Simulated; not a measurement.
# Scatterers in a linear Na chain, part 4 of 6

Wanted: T(E), conductance and thermopower of the chain with each of a few defects.

DFT PBE, plane waves, PAW; relaxation of a chain's period (the session's first sound run).

So far, transmission at the energy nearest the Fermi level, one spin: step 5 (the open system, 13 atoms, defect C set into the chain) 0.387. Also channels at the energy nearest the Fermi level, one spin: step 3 (the wire at its relaxed period) 1.

## (7) Relaxation of the scattering region, 14 atoms, defect HH set into the chain

This step: DFT PBE, plane waves, PAW; relaxation of a junction in a chain, ends held.

System of this step: linear Na chain, HH set into the chain. The cell holds 14 atoms: 12 Na and 2 H. Cell: a = 7.500 Å, b = 7.500 Å, c = 41.941 Å, α = 90.0°, β = 90.0°, γ = 90.0°. Regions: held atoms, 7 atoms (7 Na); free atoms, 7 atoms (5 Na and 2 H). Vacuum lies along a and b. The structure's axis is c.

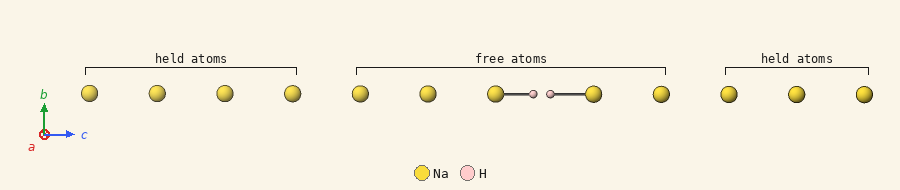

The cell of this step (sodium yellow, hydrogen pink).

7 atoms at the defect are free to relax, while 7 stay where the perfect chain has them, so that the ends still repeat as a lead.

Contents of input.yaml:

```yaml
crystal:
  lattice:
    - [7.5, 0.0, 0.0]
    - [0.0, 7.5, 0.0]
    - [0.0, 0.0, 41.9407583167]
  atoms:
    - { symbol: Na, position: [0.5, 0.5, 0.0] }
    - { symbol: Na, position: [0.5, 0.5, 0.08034221] }
    - { symbol: Na, position: [0.5, 0.5, 0.160684419] }
    - { symbol: Na, position: [0.5, 0.5, 0.241026629] }
    - { symbol: Na, position: [0.5, 0.5, 0.321368838] }
    - { symbol: Na, position: [0.5, 0.5, 0.401711048] }
    - { symbol: Na, position: [0.5, 0.5, 0.482053257] }
    - { symbol: Na, position: [0.5, 0.5, 0.598288952] }
    - { symbol: Na, position: [0.5, 0.5, 0.678631162] }
    - { symbol: Na, position: [0.5, 0.5, 0.758973371] }
    - { symbol: Na, position: [0.5, 0.5, 0.839315581] }
    - { symbol: Na, position: [0.5, 0.5, 0.91965779] }
    - { symbol: H, position: [0.5, 0.5, 0.526675722] }
    - { symbol: H, position: [0.5, 0.5, 0.546942404] }
kpoints:
  mp_grid: { grid: [1, 1, 2] }
scf:
  occupations: { method: fermi_dirac, width: 0.05 }
hamiltonian:
  xc: pbe
relax:
  constraints: [{ sites: [0, 1, 2, 3, 9, 10, 11] }]
  f_tol: 0.03
  max_steps: 40
```

Launch:

```
dft run input.yaml --threads 4 --pin off --max-ram 8192MiB --backend cpu --events-out ev --progress --plain --runs-dir out
```

Numbers of over 12 decimals in the logs are rounded to 6 here.

What it wrote:

```text
[...]
Crystal: 14 atoms, lattice volume = 2359.168 Å³
Basis set: ecut = 420 eV, 46181 PW (Γ), exchange–correlation on 108×108×576 points (8 copies of the dense FFT grid, shifted against one another)
Bands: 69, of which v1, the nominal top of the filled ones, is band 55 counted from 1 (54 counted from 0)
Symmetry: 8 space group operations
[...]
k-points: 2
[...]
SCF iter   1: F=—  HF=-17862.644325 eV  |F-HF|=—  |Δ(HF+E_count)|=         —  Δρ=2.00e-3  dr2=5.45e0  ethr=1.77e-3  ⟨swp⟩=15.0  Hψ=726  notcnv=0  defer=1
[...]
SCF iter   7: F=-17862.344817 eV  HF=-17862.344819 eV  |F-HF|=1.38e-6  |Δ(HF+E_count)|=   8.88e-6  Δρ=6.84e-6  dr2=3.01e-6  ethr=2.05e-8  ⟨swp⟩=5.0  Hψ=390  notcnv=0
SCF 1 converged in 7 iterations: F = -17862.344817 eV  dr2 = 3.01e-6
[...]
relax step   1: F+E_penalty+E_count = -17862.34481745 eV  Δ(F+E_penalty+E_count) = +0.000e0 eV  max|allowed force component| = 2.147e0 eV/Å  Δτ_max = 0.0000 Å  (7 SCF iters, dr2 threshold 2.25e-5 eV, accepted)
[...]
SCF iter   4: F=-17862.587293 eV  HF=-17862.587304 eV  |F-HF|=1.15e-5  |Δ(HF+E_count)|=   2.15e-5  Δρ=2.07e-5  dr2=3.95e-5  ethr=9.09e-8  ⟨swp⟩=3.0  Hψ=486  notcnv=0
SCF 2 converged in 4 iterations: F = -17862.587293 eV  dr2 = 3.95e-5
[...]
relax step   2: F+E_penalty+E_count = -17862.58729254 eV  Δ(F+E_penalty+E_count) = -2.425e-1 eV  max|allowed force component| = 6.367e-1 eV/Å  Δτ_max = 0.1508 Å  (4 SCF iters, dr2 threshold 1.00e-4 eV, accepted)
SCF iter   1: F=—  HF=-17862.694703 eV  |F-HF|=—  |Δ(HF+E_count)|=         —  Δρ=6.23e-4  dr2=8.37e-2  ethr=7.89e-4  ⟨swp⟩=6.5  Hψ=315  notcnv=0  defer=2
[...]
SCF iter   6: F=-17862.696097 eV  HF=-17862.696097 eV  |F-HF|=1.04e-7  |Δ(HF+E_count)|=   6.10e-7  Δρ=3.65e-6  dr2=3.97e-7  ethr=2.30e-8  ⟨swp⟩=4.0  Hψ=380  notcnv=0
SCF 3 converged in 6 iterations: F = -17862.696097 eV  dr2 = 3.97e-7
relax step   3: F+E_penalty+E_count = -17862.69609658 eV  Δ(F+E_penalty+E_count) = -1.088e-1 eV  max|allowed force component| = 2.200e-1 eV/Å  Δτ_max = 0.1920 Å  (6 SCF iters, dr2 threshold 2.53e-5 eV, accepted)
[...]
relax step   4: F+E_penalty+E_count = -17862.71078464 eV  Δ(F+E_penalty+E_count) = -1.469e-2 eV  max|allowed force component| = 1.367e-1 eV/Å  Δτ_max = 0.2000 Å  (5 SCF iters, dr2 threshold 4.26e-6 eV, accepted)
[...]
relax step   5: F+E_penalty+E_count = -17862.72731635 eV  Δ(F+E_penalty+E_count) = -1.653e-2 eV  max|allowed force component| = 7.294e-2 eV/Å  Δτ_max = 0.1105 Å  (6 SCF iters, dr2 threshold 2.23e-6 eV, accepted)
[...]
relax step   6: F+E_penalty+E_count = -17862.72856327 eV  Δ(F+E_penalty+E_count) = -1.247e-3 eV  max|allowed force component| = 3.666e-2 eV/Å  Δτ_max = 0.0622 Å  (5 SCF iters, dr2 threshold 1.52e-6 eV, accepted)
SCF iter   1: F=—  HF=-17862.729165 eV  |F-HF|=—  |Δ(HF+E_count)|=         —  Δρ=3.29e-5  dr2=5.09e-5  ethr=3.80e-6  ⟨swp⟩=3.0  Hψ=231  notcnv=0  defer=2
[...]
SCF iter   4: F=-17862.728697 eV  HF=-17862.728697 eV  |F-HF|=4.27e-8  |Δ(HF+E_count)|=   8.34e-8  Δρ=1.95e-6  dr2=8.73e-8  ethr=9.09e-11  ⟨swp⟩=5.5  Hψ=491  notcnv=0
SCF 7 converged in 4 iterations: F = -17862.728697 eV  dr2 = 8.73e-8
relax step   7: F+E_penalty+E_count = -17862.72869659 eV  Δ(F+E_penalty+E_count) = -1.333e-4 eV  max|allowed force component| = 1.140e-2 eV/Å  Δτ_max = 0.0130 Å  (4 SCF iters, accepted)
SCF converged after 4 iterations
Free energy (F): -17862.728697 eV
[...]
Internal energy: -17862.675259 eV  (E = F + TS)
E sigma→0 (E₀):  -17862.701978 eV
Entropy (-TS):   -0.053438 eV (-3.817 meV/atom)
Fermi energy:    -2.166004 eV
[...]
--- Forces (eV/Å), atoms counted from 1 ---
  atom   1  Na     0.00000000     0.00000000    -0.04166634
  atom   2  Na     0.00000000     0.00000000     0.04465238
  atom   3  Na     0.00000000     0.00000000    -0.05570085
  atom   4  Na    -0.00000000     0.00000000    -0.08048478
  atom   5  Na    -0.00000000     0.00000000     0.00069502
  atom   6  Na    -0.00000000     0.00000000     0.00091785
  atom   7  Na    -0.00000000     0.00000000    -0.00181101
  atom   8  Na     0.00000000     0.00000000    -0.00343917
  atom   9  Na     0.00000000     0.00000000     0.00058240
  atom  10  Na     0.00000000     0.00000000     0.14509043
  atom  11  Na     0.00000000     0.00000000    -0.05990847
  atom  12  Na     0.00000000     0.00000000     0.04587044
  atom  13  H      0.00000000     0.00000000     0.01139577
  atom  14  H     -0.00000000     0.00000000    -0.00614666
  max |Σ_I F_I| component: 4.70e-5 eV/Å
--- Relaxed structure (7 steps of the walk, 7 accepted, 0 SCFs on fresh bases) ---
  F+E_penalty+E_count = -17862.72869659 eV   max|allowed force component| = 1.140e-2 eV/Å
  atoms:
    - { symbol: Na, position: [0.5, 0.5, 0.0] }
    - { symbol: Na, position: [0.5, 0.5, 0.08034221] }
    - { symbol: Na, position: [0.5, 0.5, 0.160684419] }
    - { symbol: Na, position: [0.5, 0.5, 0.241027] }
    - { symbol: Na, position: [0.5, 0.5, 0.315989] }
    - { symbol: Na, position: [0.5, 0.5, 0.394146] }
    - { symbol: Na, position: [0.5, 0.5, 0.467760] }
    - { symbol: Na, position: [0.5, 0.5, 0.607207] }
    - { symbol: Na, position: [0.5, 0.5, 0.680927] }
    - { symbol: Na, position: [0.5, 0.5, 0.758973] }
    - { symbol: Na, position: [0.5, 0.5, 0.839316] }
    - { symbol: Na, position: [0.5, 0.5, 0.919658] }
    - { symbol: H, position: [0.5, 0.5, 0.528178] }
    - { symbol: H, position: [0.5, 0.5, 0.546385] }
```

Run time: 30 s. Hardware: 4 threads of AMD EPYC 7R13 (Zen 3), shared host; peak memory 2.1 GiB; 1.8 min of CPU time.

Step by step:

| step | energy less that of the first step (eV) | largest force component (eV/Å) |
| --- | --- | --- |
| 1 | 0.0000 | 2.1475 |
| 2 | -0.2425 | 0.6367 |
| 3 | -0.3513 | 0.2200 |
| 4 | -0.3660 | 0.1367 |
| 5 | -0.3825 | 0.0729 |
| 6 | -0.3837 | 0.0367 |
| 7 | -0.3839 | 0.0114 |

The run keeps the 8 symmetry operations that it works with, so distortions that break them were not tested.

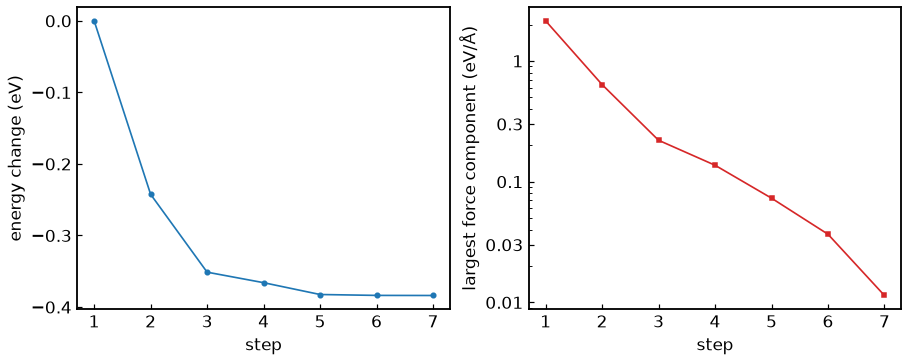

Energy and largest force along the relaxation.

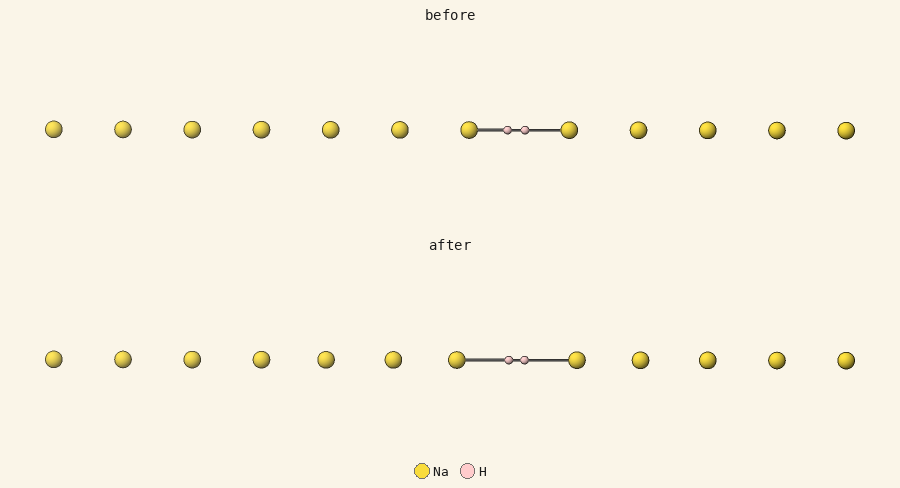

The structure before and after the relaxation, drawn at the same scale.

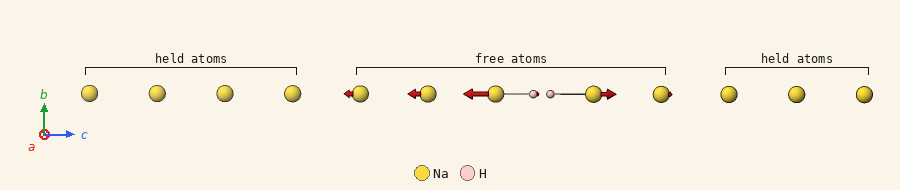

Displacements in the relaxation, exaggerated; the longest in the cell stands for 0.60 Å.

The atoms that moved most (Å):

| atom | dx | dy | dz | length |
| --- | --- | --- | --- | --- |
| Na7 | 0.000 | 0.000 | -0.599 | 0.599 |
| Na8 | 0.000 | 0.000 | 0.374 | 0.374 |
| Na6 | 0.000 | 0.000 | -0.317 | 0.317 |
| Na5 | 0.000 | 0.000 | -0.226 | 0.226 |
| Na9 | 0.000 | 0.000 | 0.096 | 0.096 |
| H13 | 0.000 | 0.000 | 0.063 | 0.063 |
| H14 | 0.000 | 0.000 | -0.023 | 0.023 |

Final coordinates:

```cif
data_structure
_symmetry_space_group_name_H-M 'P 1'
_symmetry_Int_Tables_number 1
_cell_length_a 7.5000
_cell_length_b 7.5000
_cell_length_c 41.9408
_cell_angle_alpha 90.000
_cell_angle_beta 90.000
_cell_angle_gamma 90.000
_cell_volume 2359.17
loop_
_atom_site_label
_atom_site_type_symbol
_atom_site_fract_x
_atom_site_fract_y
_atom_site_fract_z
_atom_site_occupancy
Na1 Na 0.50000 0.50000 0.00000 1
Na2 Na 0.50000 0.50000 0.08034 1
Na3 Na 0.50000 0.50000 0.16068 1
Na4 Na 0.50000 0.50000 0.24103 1
Na5 Na 0.50000 0.50000 0.31599 1
Na6 Na 0.50000 0.50000 0.39415 1
Na7 Na 0.50000 0.50000 0.46776 1
Na8 Na 0.50000 0.50000 0.60721 1
Na9 Na 0.50000 0.50000 0.68093 1
Na10 Na 0.50000 0.50000 0.75897 1
Na11 Na 0.50000 0.50000 0.83932 1
Na12 Na 0.50000 0.50000 0.91966 1
H13 H 0.50000 0.50000 0.52818 1
H14 H 0.50000 0.50000 0.54638 1
```

Numbers from this step:

```
energy at zero smearing : -17862.7020 eV
```

The largest force component on a free atom ends at 0.011 eV/Å, under the limit of 0.03. The first H ends nearest to H at 0.76 Å. 1 atom of the wire itself, hydrogen apart, moved by over 0.45 Å, up to 0.60 Å.

## (8) The open system, 14 atoms, defect HH set into the chain

This step: DFT PBE, plane waves, PAW; transmission of a junction in a chain.

The transmission is computed for this geometry in the same way.

Contents of input.yaml:

```yaml
crystal:
  lattice:
    - [7.5, 0.0, 0.0]
    - [0.0, 7.5, 0.0]
    - [0.0, 0.0, 41.9407583167]
  atoms:
    - { symbol: Na, position: [0.5, 0.5, 0.0] }
    - { symbol: Na, position: [0.5, 0.5, 0.08034221] }
    - { symbol: Na, position: [0.5, 0.5, 0.160684419] }
    - { symbol: Na, position: [0.5, 0.5, 0.241026629] }
    - { symbol: Na, position: [0.5, 0.5, 0.3159886009] }
    - { symbol: Na, position: [0.5, 0.5, 0.394146012] }
    - { symbol: Na, position: [0.5, 0.5, 0.467760019] }
    - { symbol: Na, position: [0.5, 0.5, 0.6072068197] }
    - { symbol: Na, position: [0.5, 0.5, 0.6809267055] }
    - { symbol: Na, position: [0.5, 0.5, 0.758973371] }
    - { symbol: Na, position: [0.5, 0.5, 0.839315581] }
    - { symbol: Na, position: [0.5, 0.5, 0.91965779] }
    - { symbol: H, position: [0.5, 0.5, 0.5281782789] }
    - { symbol: H, position: [0.5, 0.5, 0.546384954] }
kpoints:
  mp_grid: { grid: [1, 1, 3] }
scf:
  occupations: { method: fermi_dirac, width: 0.05 }
hamiltonian:
  xc: pbe
output:
  transmission:
    e_range: [-2, 2]
    de: 0.035
    kmesh: [1, 1]
    reduced_basis: true
    leads: [[11, 0]]
  dos: { projected: true, e_range: [-4, 3] }
  write_potential: true
  write_density: true
  volumetric_format: npy
```

What it wrote:

```text
[...]
Crystal: 14 atoms, lattice volume = 2359.168 Å³
Basis set: ecut = 420 eV, 46181 PW (Γ)
Bands: 69, of which v1, the nominal top of the filled ones, is band 55 counted from 1 (54 counted from 0)
Symmetry: 8 space group operations
[...]
k-points: 2 of 3 (time reversal used)
[...]
SCF iter   1: F=—  HF=-17862.902972 eV  |F-HF|=—  |Δ(HF+E_count)|=         —  Δρ=1.63e-3  dr2=2.09e0  ethr=1.77e-3  ⟨swp⟩=14.0  Hψ=857  notcnv=0  defer=2
[...]
SCF iter   9: F=-17862.729766 eV  HF=-17862.729766 eV  |F-HF|=5.74e-9  |Δ(HF+E_count)|=   4.53e-8  Δρ=2.34e-7  dr2=1.23e-8  ethr=9.09e-11  ⟨swp⟩=2.0  Hψ=232  notcnv=0
SCF 1 converged in 9 iterations: F = -17862.729766 eV  dr2 = 1.23e-8
[...]
transmission: 53 of 318 steps passed
transmission: 106 of 318 steps passed
[...]
transmission: 318 of 318 steps passed
WARN: The input density's exchange-correlation potential varies sharply where the density is thin. Do not read a vacuum level from v_tot or v_xc, or from such a field of the output density. On a cell that repeats whose density bears no net charge and no dipole along the vacuum's axis use v_es (v_loc + v_h of the components); under efield.dipole_correction with no amplitude use v_es + v_field, which holds any external [...]
SCF converged after 9 iterations
Free energy (F): -17862.729766 eV
[...]
Internal energy: -17862.678709 eV  (E = F + TS)
E sigma→0 (E₀):  -17862.704238 eV
Entropy (-TS):   -0.051057 eV (-3.647 meV/atom)
Fermi energy:    -2.165167 eV
[...]
--- Band table (eV) ---
  k-point 0: bands = [... 51 lower, -2.8627, -2.7407, -2.5105, -2.3290, -1.9935, -1.7459, -1.2899, -1.0216, ... 10 higher]
  k-point 1: bands = [... 51 lower, -2.8793, -2.7151, -2.5473, -2.2815, -2.0509, -1.6798, -1.3716, -0.9273, ... 10 higher]
--- Transmission ---
  basis      : 497 plane waves across, 53 finite elements along
  points     : 1, standing for a mesh of 1 x 1
[...]
filled         : 4.3 meV over the level at which it is neutral
    channels       : 1.000000e0 a spin
[...]
junction   : crystal 0 to crystal 0, 1.68 to 40.26 Å
    transmission   : 1.738029e-1 a spin
[...]
conductance    : 2.3660e13 S/m² at 300 K (2.3641e13 on every other energy)
[...]
resistance     : 3.5005e-2 Ω µm² beyond half of each lead's own
```

Elapsed: 34 s, on 4 threads; peak memory 1.9 GiB.

Numbers from this step:

| Item | Value |
| --- | --- |
| energy at zero smearing | -17862.7042 eV |
| transmission at the energy nearest the Fermi level, one spin | 0.1738 |
| step of the lead's Hamiltonian | 5 meV |
| conductance of the junction | 0.1718 G₀ |

The transmission, one spin by energy, zero at the Fermi level:

| energy (eV) | transmission, one spin |
| --- | --- |
| -2.0000 | 0 |
| -1.7550 | 0 |
| -1.5100 | 0 |
| -1.2650 | 0 |
| -0.9850 | 0 |
| -0.7400 | 0.0619 |
| -0.4950 | 0.117 |
| -0.2500 | 0.132 |
| -0.0050 | 0.174 |
| 0.2400 | 0.146 |
| 0.4850 | 0.155 |
| 0.7650 | 0.197 |
| 1.0100 | 0.214 |
| 1.2550 | 0.239 |
| 1.5000 | 0.279 |
| 1.7450 | 0.294 |

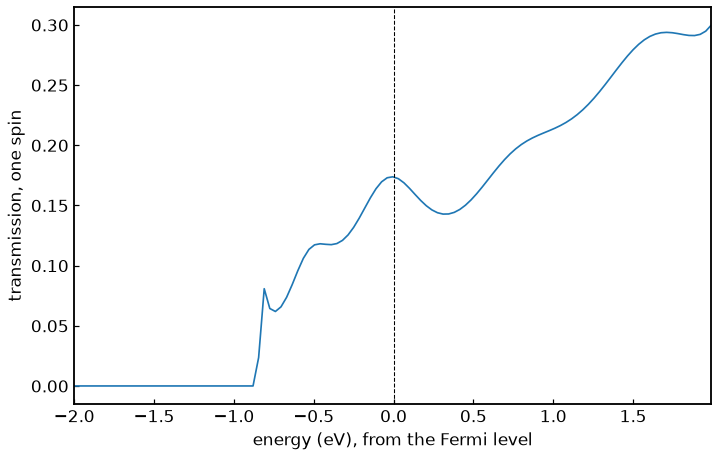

Transmission, one spin against energy.

The open channels of the lead, one spin by energy, zero at the Fermi level:

| energy (eV) | open channels of the lead, one spin |
| --- | --- |
| -0.985 | 0 |
| -0.810 | 1 |
| -0.600 | 1 |
| -0.390 | 1 |
| -0.215 | 1 |
| -0.005 | 1 |
| 0.205 | 1 |
| 0.415 | 1 |
| 0.590 | 1 |
| 0.800 | 1 |
| 1.010 | 1 |
| 1.185 | 1 |
| 1.395 | 1 |
| 1.605 | 1 |
| 1.815 | 1 |

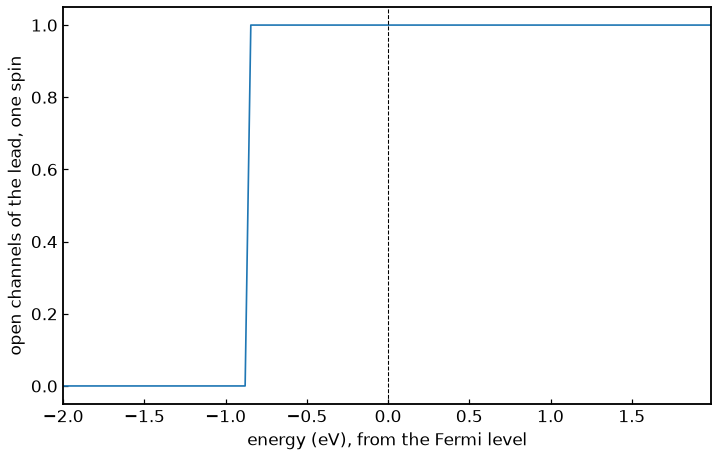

Open channels of the lead, one spin, plotted against energy.

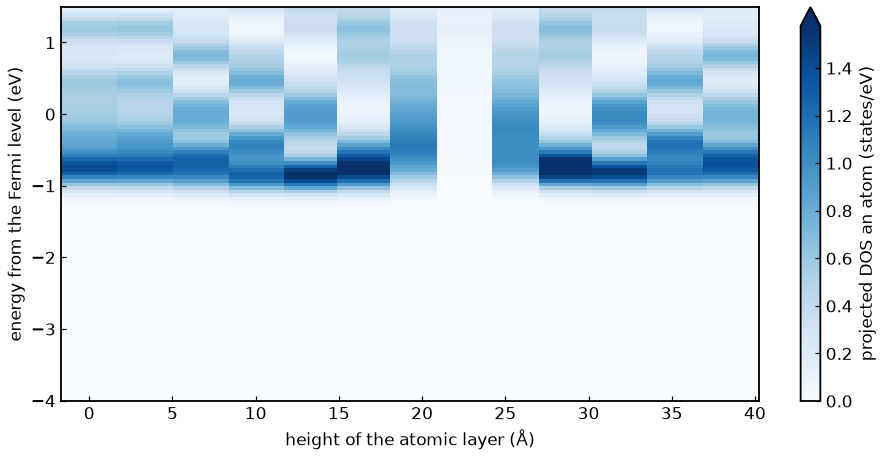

Projected DOS an atom over height of the atomic layer and energy from the Fermi level. Layers: Na Na Na Na Na Na Na H H Na Na Na Na Na (hydrogen named only where alone); broadened by a Gaussian of 0.15 eV, since few k-points sample the long cell.

The conductance is 0.172 G₀, with 1 channel a spin open in the lead. The lead's Hamiltonian steps by 5.0 meV, which the program lets pass, though it counts in the error estimate.

(Continued in part 5 of 6.)

[Logs are printed without paths, hosts, clocks, repeated set-up lines and the standing remarks that a program may print on its own settings, such as how far it seeks lower states.]

[Hosts, paths, dates, database ids (printed as entryN), source tags and the programs' standing remarks are cut or masked in the printed files.]
